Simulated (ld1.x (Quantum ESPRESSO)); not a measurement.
# Run report: Se, pseudopotential generation

- system: selenium (Se, Z = 34), core [Ne], reference valence 3s2 3p6 3d10 4s2 4p4, valence charge 24.
- method: TM potential, revPBE, non-relativistic, made with ld1.x (Quantum ESPRESSO) 7.5

**Input**
```
 &input
   title='Se', zed=34., rel=0, dft='REVPBE', iswitch=3,
   config='[Ar] 3d10 4s2 4p4',
   nld=3, rlderiv=1.05, eminld=-17.0, emaxld=5.0, deld=0.04
 /
 &inputp
   pseudotype=2, tm=.true., lloc=0,
   nlcc=.false.,
   file_pseudopw='Se.UPF', file_wfcaegen='ae.wfc', file_wfcncgen='nc.wfc', file_beta='beta', file_chi='chi'
 /
3
3P  2  1   6.00   0.00  0.90  0.90  0.0
3D  3  2  10.00   0.00  0.95  0.95  0.0
3S  1  0   2.00   0.00  0.65  0.65  0.0
 &test
   configts(1)='3s2 3p6 3d10 4s2 4p4'
 /
```

Run as:
```bash
ld1.x < Se.in > Se.out
```

**The program's output**
```
     Program LD1 v.7.5
     --------------------------- All-electron run ----------------------------

     Se

     atomic number is 34.00
     dft =REVPBE   lsd =0 sic =0 latt =0  beta=0.20 tr2=1.0E-14
     Exchange-correlation= REVPBE
                           (   1   4   4   4   0   0   0)
     mesh =1211 r(mesh) =  99.34906 a.u. xmin = -7.00 dx = 0.01250
     1 Ry =  13.60569312 eV

     n l     nl                  e(Ry)          e(Ha)          e(eV)
     1 0     1S 1( 2.00)      -904.1809      -452.0904    -12302.0078
     2 0     2S 1( 2.00)      -114.8016       -57.4008     -1561.9550
     2 1     2P 1( 6.00)      -103.0696       -51.5348     -1402.3330
     3 0     3S 1( 2.00)       -15.1589        -7.5795      -206.2477
     3 1     3P 1( 6.00)       -11.1261        -5.5630      -151.3777
     3 2     3D 1(10.00)        -3.9991        -1.9995       -54.4102
     4 0     4S 1( 2.00)        -1.2248        -0.6124       -16.6637
     4 1     4P 1( 4.00)        -0.4784        -0.2392        -6.5094

     final scf error:  7.7E-15 reached in  34 iterations

     Etot =   -4802.643708 Ry,   -2401.321854 Ha,  -65343.296467 eV

     Ekin =    4799.721575 Ry,    2399.860787 Ha,   65303.538824 eV
     Encl =  -11485.463649 Ry,   -5742.731825 Ha, -156267.693787 eV
     Eh   =    2056.867890 Ry,    1028.433945 Ha,   27985.113305 eV
     Exc  =    -173.769523 Ry,     -86.884762 Ha,   -2364.254808 eV

     normalization and overlap integrals

     s(1S/1S) =  1.000000  <r> =   0.0450  <r2> =    0.0027  r(max) =   0.0298
     s(2S/2S) =  1.000000  <r> =   0.2000  <r2> =    0.0471  r(max) =   0.1672
     s(2P/2P) =  1.000000  <r> =   0.1728  <r2> =    0.0365  r(max) =   0.1335
     s(3S/3S) =  1.000000  <r> =   0.5849  <r2> =    0.3936  r(max) =   0.5149
     s(3P/3P) =  1.000000  <r> =   0.5941  <r2> =    0.4139  r(max) =   0.5021
     s(3D/3D) =  1.000000  <r> =   0.6277  <r2> =    0.4924  r(max) =   0.4544
     s(4S/4S) =  1.000000  <r> =   1.8301  <r2> =    3.8488  r(max) =   1.5467
     s(4P/4P) =  1.000000  <r> =   2.3068  <r2> =    6.2950  r(max) =   1.8196

     ------------------------ End of All-electron run ------------------------

     --------------------- Generating NC pseudopotential ---------------------

      Generating local pot.: lloc=0, matching radius rcloc =   0.6500

      Wfc   3P  rcut= 0.904  Using Troullier-Martins method

      Wfc   3D  rcut= 0.950  Using Troullier-Martins method

     ------------------- End of pseudopotential generation -------------------

     --------------------------- All-electron run ----------------------------

     Se

     atomic number is 34.00
     dft =REVPBE   lsd =0 sic =0 latt =0  beta=0.20 tr2=1.0E-14
     Exchange-correlation= REVPBE
                           (   1   4   4   4   0   0   0)
     mesh =1211 r(mesh) =  99.34906 a.u. xmin = -7.00 dx = 0.01250
     1 Ry =  13.60569312 eV

     n l     nl                  e(Ry)          e(Ha)          e(eV)
     1 0     1S 1( 2.00)      -904.1809      -452.0904    -12302.0078
     2 0     2S 1( 2.00)      -114.8016       -57.4008     -1561.9550
     2 1     2P 1( 6.00)      -103.0696       -51.5348     -1402.3330
     3 0     3S 1( 2.00)       -15.1589        -7.5795      -206.2477
     3 1     3P 1( 6.00)       -11.1261        -5.5630      -151.3777
     3 2     3D 1(10.00)        -3.9991        -1.9995       -54.4102
     4 0     4S 1( 2.00)        -1.2248        -0.6124       -16.6637
     4 1     4P 1( 4.00)        -0.4784        -0.2392        -6.5094

     final scf error:  7.7E-15 reached in  34 iterations

     Etot =   -4802.643708 Ry,   -2401.321854 Ha,  -65343.296467 eV

     Ekin =    4799.721575 Ry,    2399.860787 Ha,   65303.538824 eV
     Encl =  -11485.463649 Ry,   -5742.731825 Ha, -156267.693787 eV
     Eh   =    2056.867890 Ry,    1028.433945 Ha,   27985.113305 eV
     Exc  =    -173.769523 Ry,     -86.884762 Ha,   -2364.254808 eV

     normalization and overlap integrals

     s(1S/1S) =  1.000000  <r> =   0.0450  <r2> =    0.0027  r(max) =   0.0298
     s(2S/2S) =  1.000000  <r> =   0.2000  <r2> =    0.0471  r(max) =   0.1672
     s(2P/2P) =  1.000000  <r> =   0.1728  <r2> =    0.0365  r(max) =   0.1335
     s(3S/3S) =  1.000000  <r> =   0.5849  <r2> =    0.3936  r(max) =   0.5149
     s(3P/3P) =  1.000000  <r> =   0.5941  <r2> =    0.4139  r(max) =   0.5021
     s(3D/3D) =  1.000000  <r> =   0.6277  <r2> =    0.4924  r(max) =   0.4544
     s(4S/4S) =  1.000000  <r> =   1.8301  <r2> =    3.8488  r(max) =   1.5467
     s(4P/4P) =  1.000000  <r> =   2.3068  <r2> =    6.2950  r(max) =   1.8196

     ------------------------ End of All-electron run ------------------------

     Computing logarithmic derivative in   1.05644

 %%%%%%%%%%%%%%%%%%%%%%%%%%%%%%%%%%%%%%%%%%%%%%%%%%%%%%%%%%%%%%%%%%%%%%%%%%%%%%
     Error in routine run_pseudo (1):
     Errors in PS-KS equation
 %%%%%%%%%%%%%%%%%%%%%%%%%%%%%%%%%%%%%%%%%%%%%%%%%%%%%%%%%%%%%%%%%%%%%%%%%%%%%%

     stopping ...
```

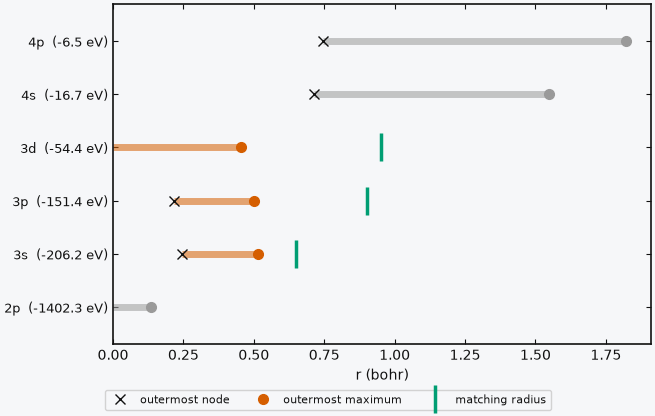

Figure 1. Outer shells of the all-electron reference atom: each bar runs from the outermost node (or the nucleus) to the outermost maximum of u(r); the tick is the radius chosen for the pseudo-wave. Shells without a tick have no pseudo-wave of their own. Levels, nodes and maxima are from ld1.x, non-relativistic.

- Radii against the shells: 3s: 0.65 bohr, outside the maximum; 3p: 0.90 bohr, outside the maximum; 3d: 0.95 bohr, outside the maximum.

**What the run reported**

- outcome: ended with an error
- hardware: 1 CPU thread, shared host
- wall time: 0.86 s

**What went wrong**

The generator stopped with the message “run_pseudo: Errors in PS-KS equation”. In words: the pseudo-atom solver did not find the valence states with the expected number of nodes, which is the usual sign of a ghost state.
